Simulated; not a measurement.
**LiMnCl (element-swapped structure): how the settings move a single-point run**

Question: which choices in the input matter for LiMnCl (element-swapped structure)?

Method: reference: DFT r2SCAN, plane waves, PAW, scalar-relativistic, no spin polarisation.

## (1) Starting point

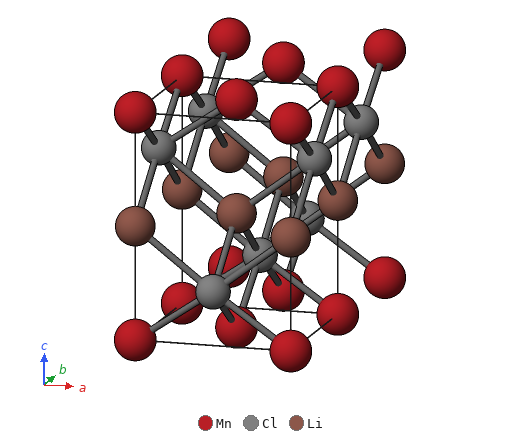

Start, viewed slightly off an axis; manganese red, chlorine grey, lithium brown. 1×2×1 cells are drawn. Atoms on the faces are drawn again on the opposite ones.

Coordinates:

```xyz
6
Lattice="4.4277 0.0000 0.0000 0.0000 4.4277 0.0000 0.0000 0.0000 6.3818" Properties=species:S:1:pos:R:3 pbc="T T T"
Mn    0.0000    0.0000    0.0000
Mn    2.2139    2.2139    0.0000
Cl    0.0000    2.2139    4.8744
Cl    2.2139    0.0000    1.5074
Li    0.0000    0.0000    3.1909
Li    2.2139    2.2139    3.1909
```

## (2) The reference run

input.yaml

```yaml
crystal:
  lattice:
    - [4.427745, 0.0, 0.0]
    - [0.0, 4.427745, 0.0]
    - [0.0, 0.0, 6.381823]
  atoms:
    - { symbol: Mn, position: [0.0, 0.0, 0.0] }
    - { symbol: Mn, position: [0.5, 0.5, 0.0] }
    - { symbol: Cl, position: [0.0, 0.5, 0.7638] }
    - { symbol: Cl, position: [0.5, 0.0, 0.2362] }
    - { symbol: Li, position: [0.0, 0.0, 0.5] }
    - { symbol: Li, position: [0.5, 0.5, 0.5] }
  symmetry: { tolerance: 0.0003 }
kpoints:
  mp_grid: { grid: [4, 4, 3], shift: [0, 0, 0] }
magnetization:
  spin_polarized: false
scf:
  occupations: { method: gaussian, width: 0.1288 }
hamiltonian:
  pseudopotentials: { kind: paw }
  xc: r2scan
basis:
  ecutwfc: 500
output:
  forces: true
  stress: true
  eigenvalues: true
  write_density: true
  write_potential: true
  elf: true
  volumetric_format: npy
```

The run is started by

```bash
dft run input.yaml --threads 1 --pin off --max-ram 2560MiB --backend cpu --events-out ev --progress --plain --runs-dir out
```

The log of the run (excerpt; [...] marks lines left out):

```text
Warning: RAYON_NUM_THREADS=1 ignored (pool sized by the plan → 1); use --threads N
[...]
Pseudopotentials: kind: paw
Pseudopotential: Mn, paw, valence charge 15, recommended cutoff 500 eV (meta_gga), Mn.paw
Pseudopotential: Cl, paw, valence charge 7, recommended cutoff 500 eV (meta_gga), Cl.paw
Pseudopotential: Li, paw, valence charge 3, recommended cutoff 500 eV (meta_gga), Li.paw
Functional definition: r2SCAN
[...]
Crystal: 6 atoms, lattice volume = 125.115 Å³
Basis set: ecut = 500 eV, 3187 PW (Γ), exchange–correlation on 144×144×192 points (64 copies of the dense FFT grid, shifted against one another)
Bands: 31, of which v1, the nominal top of the filled ones, is band 25 counted from 1 (24 counted from 0)
Symmetry: 16 space group operations
Space group: P4/nmm (ITA 129), of the structure as read, at distance tolerance 1.5e-3 Å
k-points: 12 of 48
[...]
SCF iter   1: F=—  HF=-10379.638841 eV  |F-HF|=—  |Δ(HF+E_count)|=         —  Δρ=1.65e-2  dr2=3.60e-1  dr2_τ=1.02e-1  ethr=1.77e-3  ⟨swp⟩=5.4  Hψ=1396  notcnv=0
[...]
SCF iter  13: F=-10379.858680 eV  HF=-10379.858680 eV  |F-HF|=2.78e-8  |Δ(HF+E_count)|=   1.82e-8  Δρ=6.27e-6  dr2=5.50e-8  dr2_τ=6.92e-10  ethr=2.00e-10  ⟨swp⟩=6.6  Hψ=2554  notcnv=0
[...]
SCF converged after 13 iterations
Free energy (F): -10379.858680 eV
[...]
E sigma→0 (E₀):  -10379.781079 eV
Entropy (-TS):   -0.155201 eV (-25.867 meV/atom)
Fermi energy:    6.500723 eV
[...]
--- Forces (eV/Å), atoms counted from 1 ---
  atom   1  Mn     0.00000000     0.00000000     0.00000000
  atom   2  Mn     0.00000000     0.00000000     0.00000000
  atom   3  Cl     0.00000000     0.00000000     0.29535050
  atom   4  Cl     0.00000000     0.00000000    -0.29535050
  atom   5  Li    -0.00000000     0.00000000     0.00000000
  atom   6  Li     0.00000000     0.00000000     0.00000000
[...]
--- Stress (GPa, compression-positive) ---
      -10.594186       0.000000       0.000000
        0.000000     -10.594186       0.000000
        0.000000       0.000000     -10.388651
  P = ⅓ Tr σ = -10.5257 GPa (-105.257 kbar)
--- Band table (eV; the first three rows and the last of 12) ---
[...]
```

Run time: 15 s. Hardware: 1 thread of AMD EPYC 7R43 (Zen 3), shared host; peak memory 0.7 GiB.

## (3) Variant: accuracy high

input.yaml: that of step 2 with these lines changed.

```diff
@@ -28,5 +28,2 @@
   eigenvalues: true
-  write_density: true
-  write_potential: true
-  elf: true
-  volumetric_format: npy
+accuracy: high
```

The run is started by

```bash
dft run input.yaml --threads 1 --pin off --max-ram 2560MiB --backend cpu --events-out ev --progress --plain --runs-dir out
```

The log of the run (excerpt; [...] marks lines left out):

```text
Warning: RAYON_NUM_THREADS=1 ignored (pool sized by the plan → 1); use --threads N
[...]
[... 5 set-up lines as earlier in the session ...]
[...]
Crystal: 6 atoms, lattice volume = 125.115 Å³
Basis set: ecut = 500 eV, 3187 PW (Γ), exchange–correlation on 200×200×270 points (125 copies of the dense FFT grid, shifted against one another)
Bands: 31, of which v1, the nominal top of the filled ones, is band 25 counted from 1 (24 counted from 0)
[... 2 set-up lines as earlier in the session ...]
k-points: 12 of 48
[...]
SCF iter  18: F=-10379.858681 eV  HF=-10379.858681 eV  |F-HF|=7.28e-12  |Δ(HF+E_count)|=  1.27e-11  Δρ=5.27e-8  dr2=6.64e-12  dr2_τ=7.40e-14  ethr=1.00e-12  ⟨swp⟩=3.0  Hψ=1209  notcnv=0
[...]
SCF converged after 18 iterations
Free energy (F): -10379.858681 eV
[...]
E sigma→0 (E₀):  -10379.781080 eV
Entropy (-TS):   -0.155201 eV (-25.867 meV/atom)
Fermi energy:    6.500789 eV
[...]
--- Forces (eV/Å), atoms counted from 1 ---
  atom   1  Mn     0.00000000     0.00000000     0.00000000
  atom   2  Mn     0.00000000     0.00000000     0.00000000
  atom   3  Cl     0.00000000     0.00000000     0.29532425
  atom   4  Cl     0.00000000     0.00000000    -0.29532425
  atom   5  Li     0.00000000     0.00000000    -0.00000000
  atom   6  Li     0.00000000     0.00000000     0.00000000
[...]
--- Stress (GPa, compression-positive) ---
      -10.594355       0.000000       0.000000
        0.000000     -10.594355       0.000000
        0.000000       0.000000     -10.388686
  P = ⅓ Tr σ = -10.5258 GPa (-105.258 kbar)
--- Band table (eV; the first three rows and the last of 12) ---
[...]
```

Run time: 27 s. Hardware: 1 thread of AMD EPYC 7R43 (Zen 3), shared host; peak memory 1.1 GiB.

Changing the accuracy level leaves the energy as it was (0.0 meV/atom).

## (4) The same system, input altered

input.yaml: that of step 2 with these lines changed.

```diff
@@ -14,3 +14,3 @@
 kpoints:
-  mp_grid: { grid: [4, 4, 3], shift: [0, 0, 0] }
+  mp_grid: { grid: [1, 1, 1], shift: [0, 0, 0] }
 magnetization:
```

The run is started by

```bash
dft run input.yaml --threads 1 --pin off --max-ram 2560MiB --backend cpu --events-out ev --progress --plain --runs-dir out
```

The log of the run (excerpt; [...] marks lines left out):

```text
Warning: RAYON_NUM_THREADS=1 ignored (pool sized by the plan → 1); use --threads N
[...]
[... 5 set-up lines as earlier in the session ...]
[...]
Crystal: 6 atoms, lattice volume = 125.115 Å³
Basis set: ecut = 500 eV, 3187 PW (Γ), exchange–correlation on 144×144×192 points (64 copies of the dense FFT grid, shifted against one another)
Bands: 31, of which v1, the nominal top of the filled ones, is band 25 counted from 1 (24 counted from 0)
[... 2 set-up lines as earlier in the session ...]
k-points: 1
[...]
SCF iter  12: F=-10380.319191 eV  HF=-10380.319191 eV  |F-HF|=5.26e-9  |Δ(HF+E_count)|=   6.80e-9  Δρ=3.22e-6  dr2=1.44e-8  dr2_τ=1.81e-10  ethr=2.00e-10  ⟨swp⟩=7.0  Hψ=198  notcnv=0
[...]
SCF converged after 12 iterations
Free energy (F): -10380.319191 eV
[...]
E sigma→0 (E₀):  -10380.209251 eV
Entropy (-TS):   -0.219881 eV (-36.647 meV/atom)
Fermi energy:    5.953448 eV
[...]
--- Forces (eV/Å), atoms counted from 1 ---
  atom   1  Mn     0.00000000     0.00000000     0.00000000
  atom   2  Mn     0.00000000     0.00000000     0.00000000
  atom   3  Cl     0.00000000     0.00000000    -1.33192509
  atom   4  Cl     0.00000000     0.00000000     1.33192509
  atom   5  Li    -0.00000000     0.00000000    -0.00000000
  atom   6  Li    -0.00000000     0.00000000     0.00000000
[...]
--- Stress (GPa, compression-positive) ---
       -5.719334       0.000000       0.000000
        0.000000      -5.719334       0.000000
        0.000000       0.000000      -3.273301
  P = ⅓ Tr σ = -4.9040 GPa (-49.040 kbar)
--- Band table (eV) ---
[...]
```

Run time: 7 s. Hardware: 1 thread of AMD EPYC 7R43 (Zen 3), shared host; peak memory 0.62 GiB.

## (5) A look at that input

The run converged and reported no error. Convergence says nothing about whether the input makes sense.

In the input, kpoints.mp_grid.grid is [1, 1, 1]. The zone is sampled at a single point, which suits only large cells or molecules.

To undo it: set kpoints.mp_grid.grid to [4, 4, 3].

Changing the k-point mesh moves the energy by -76.8 meV/atom, and the pressure goes from -10.5 to -4.9 GPa and the largest force goes from 0.30 to 1.33 eV/Å. Sampling errors of the energy have no fixed sign. Cost: 12 SCF cycles against 13, 7 s against 15 s.

## (6) Variant: pseudopotentials.kind nc, pseudopotentials.accuracy standard, xc rpbe, hubbard.sites [{species: Mn, l: d, u_eff: 5.0}], hubbard.double_counting fll

input.yaml: that of step 2 with these lines changed.

```diff
@@ -20,4 +20,5 @@
 hamiltonian:
-  pseudopotentials: { kind: paw }
-  xc: r2scan
+  pseudopotentials: { kind: nc, accuracy: standard }
+  xc: rpbe
+  hubbard: { sites: [{ species: Mn, l: d, u_eff: 5.0 }], double_counting: fll }
 basis:
@@ -28,5 +29 @@
   eigenvalues: true
-  write_density: true
-  write_potential: true
-  elf: true
-  volumetric_format: npy
```

The run is started by

```bash
dft run input.yaml --threads 1 --pin off --max-ram 2560MiB --backend cpu --events-out ev --progress --plain --runs-dir out
```

The log of the run (excerpt; [...] marks lines left out):

```text
Warning: basis.ecutwfc = 500 eV is below the records' recommended 1306.14654 eV, and the density's cutoff is lower with it unless basis.ecutrho_ratio is high enough to keep the records' density cutoff: compare with a run at a higher cutoff
Warning: RAYON_NUM_THREADS=1 ignored (pool sized by the plan → 1); use --threads N
[...]
Pseudopotentials: kind: nc
Pseudopotential: Mn, nc, valence charge 15, recommended cutoff 1306.14654 eV (normal), Mn.nc.paw (PseudoDojo's, or run here from an input of PseudoDojo's; its table is named by hamiltonian.pseudopotentials.accuracy)
Pseudopotential: Cl, nc, valence charge 7, recommended cutoff 789.130201 eV (normal), Cl.nc.paw (PseudoDojo's, or run here from an input of PseudoDojo's; its table is named by hamiltonian.pseudopotentials.accuracy)
Pseudopotential: Li, nc, valence charge 3, recommended cutoff 1006.821291 eV (normal), Li.nc.paw (PseudoDojo's, or run here from an input of PseudoDojo's; its table is named by hamiltonian.pseudopotentials.accuracy)
Functional definition: RPBE
[...]
SCF iter   1: F=—  HF=-7137.750288 eV  |F-HF|=—  |Δ(HF+E_count)|=         —  Δρ=1.84e-1  dr2=3.01e1  ethr=3.10e-3  ⟨swp⟩=5.9  Hψ=1715  notcnv=0
[...]
SCF iter  14: F=-7135.697173 eV  HF=-7135.697173 eV  |F-HF|=6.36e-8  |Δ(HF+E_count)|=   2.57e-9  Δρ=8.03e-6  dr2=9.03e-8  ethr=2.00e-10  ⟨swp⟩=4.0  Hψ=1187  notcnv=0
[...]
SCF converged after 14 iterations
Free energy (F): -7135.697173 eV
[...]
E sigma→0 (E₀):  -7135.684756 eV
Entropy (-TS):   -0.024835 eV (-4.139 meV/atom)
Fermi energy:    6.834553 eV
[...]
--- Forces (eV/Å), atoms counted from 1 ---
  atom   1  Mn     0.00000000     0.00000000     0.00000000
  atom   2  Mn     0.00000000     0.00000000     0.00000000
  atom   3  Cl     0.00000000     0.00000000    -1.22814161
  atom   4  Cl     0.00000000     0.00000000     1.22814161
  atom   5  Li     0.00000000     0.00000000    -0.00000000
  atom   6  Li     0.00000000     0.00000000    -0.00000000
[...]
--- Stress (GPa, compression-positive) ---
       -2.631891       0.000000       0.000000
        0.000000      -2.631891       0.000000
        0.000000       0.000000      -1.516583
  P = ⅓ Tr σ = -2.2601 GPa (-22.601 kbar)
--- Band table (eV; the first three rows and the last of 12) ---
[...]
Occupation matrices written to <dir>
```

It took 6.5 s on 1 thread of AMD EPYC 7R43 (Zen 3), shared host; peak memory 0.44 GiB.

After a change of potentials and functional the difference of the totals has no physical meaning; the pressure goes from -10.5 to -2.3 GPa and the largest force goes from 0.30 to 1.23 eV/Å. The Hubbard U changed too. The cutoff is far under what these potentials recommend, so these values carry a basis error that can be large.

## (7) Changed: n_extra_bands 32, ecutwfc 44.1 Ry

input.yaml: that of step 2 with these lines changed.

```diff
@@ -19,2 +19,3 @@
   occupations: { method: gaussian, width: 0.1288 }
+  n_extra_bands: 32
 hamiltonian:
@@ -23,3 +24,3 @@
 basis:
-  ecutwfc: 500
+  ecutwfc: "44.1 Ry"
 output:
```

The run is started by

```bash
dft run input.yaml --threads 1 --pin off --max-ram 2560MiB --backend cpu --events-out ev --progress --plain --runs-dir out
```

The log of the run (excerpt; [...] marks lines left out):

```text
Warning: RAYON_NUM_THREADS=1 ignored (pool sized by the plan → 1); use --threads N
scf.n_extra_bands = 32 over 25 filled bands (N_el = 50.0): the run solves 57 bands
[...]
[... 5 set-up lines as earlier in the session ...]
[...]
Crystal: 6 atoms, lattice volume = 125.115 Å³
Basis set: ecut = 600.0110667240353 eV, 4161 PW (Γ), exchange–correlation on 144×144×216 points (64 copies of the dense FFT grid, shifted against one another)
Bands: 57, of which v1, the nominal top of the filled ones, is band 25 counted from 1 (24 counted from 0)
[... 1 set-up line as earlier in the session ...]
[...]
SCF iter  13: F=-10379.862138 eV  HF=-10379.862138 eV  |F-HF|=2.87e-8  |Δ(HF+E_count)|=   1.10e-7  Δρ=6.12e-6  dr2=4.87e-8  dr2_τ=6.58e-10  ethr=2.00e-10  ⟨swp⟩=15.1  Hψ=5205  notcnv=0
[...]
SCF converged after 13 iterations
Free energy (F): -10379.862138 eV
[...]
E sigma→0 (E₀):  -10379.784556 eV
Entropy (-TS):   -0.155164 eV (-25.861 meV/atom)
Fermi energy:    6.500651 eV
[...]
--- Forces (eV/Å), atoms counted from 1 ---
  atom   1  Mn     0.00000000     0.00000000     0.00000000
  atom   2  Mn     0.00000000     0.00000000    -0.00000000
  atom   3  Cl     0.00000000     0.00000000     0.29530878
  atom   4  Cl     0.00000000     0.00000000    -0.29530878
  atom   5  Li     0.00000000     0.00000000     0.00000000
  atom   6  Li    -0.00000000     0.00000000    -0.00000000
[...]
--- Stress (GPa, compression-positive) ---
      -10.592343       0.000000       0.000000
        0.000000     -10.592343       0.000000
        0.000000       0.000000     -10.387198
  P = ⅓ Tr σ = -10.5240 GPa (-105.240 kbar)
--- Band table (eV; the first three rows and the last of 12) ---
[...]
```

Run time: 27 s. Hardware: 1 thread of AMD EPYC 7R43 (Zen 3), shared host; peak memory 0.8 GiB.

Changing the band count and cutoff moves the energy by -0.6 meV/atom. More plane waves (600.011 against 500 eV) lower the energy, so the reference carries about that much basis error. Cost: 27 s against 15 s.

## (8) Comparison

| run | ending | energy change | pressure (GPa) | gap (eV) | force (eV/Å) | cycles | time |
| --- | --- | --- | --- | --- | --- | --- | --- |
| reference | converged | 0 | -10.5 | 0.00 | 0.30 | 13 | 15 s |
| 1: accuracy high | converged | 0.0 meV/atom | -10.5 | 0.00 | 0.30 | 18 | 27 s |
| 2: mp_grid.grid [1, 1, 1] | converged | -76.8 meV/atom | -4.9 | 0.00 | 1.33 | 12 | 7 s |
| 3: pseudopotentials.kind nc, pseudopotentials.accuracy standard, xc rpbe, hubbard.sites [{species: Mn, l: d, u_eff: 5.0}], hubbard.double_counting fll | converged | not comparable | -2.3 | 0.00 | 1.23 | 14 | 6.5 s |
| 4: n_extra_bands 32, ecutwfc 44.1 Ry | converged | -0.6 meV/atom | -10.5 | 0.00 | 0.30 | 13 | 27 s |

Times don't compare one to one where runs were asked for different outputs or read a saved state (see the inputs); cycles may leave out searches for a lower state.

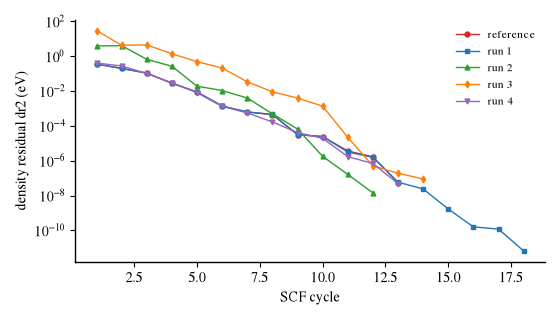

Residual by cycle in the longest SCF loop of each run; runs are numbered as in the table.

What this shows: Of the converged runs whose energies compare with the reference's, «mp_grid.grid [1, 1, 1]» moves the energy most (-76.8 meV/atom) and «accuracy high» least (0.0 meV/atom). Run 3 ran under the cutoff that the potentials recommend, as the log warns, so basis error is mixed into its values, and swamps them where the cutoff is far short. A changed U is a change of model: its shifts are not errors of convergence. The reference leaves spin out although Mn can carry a moment, so its state need not be the lowest.

The reference is no final answer either: its mesh is coarse for a cell with so small a gap or none; the structure is made up and not relaxed.
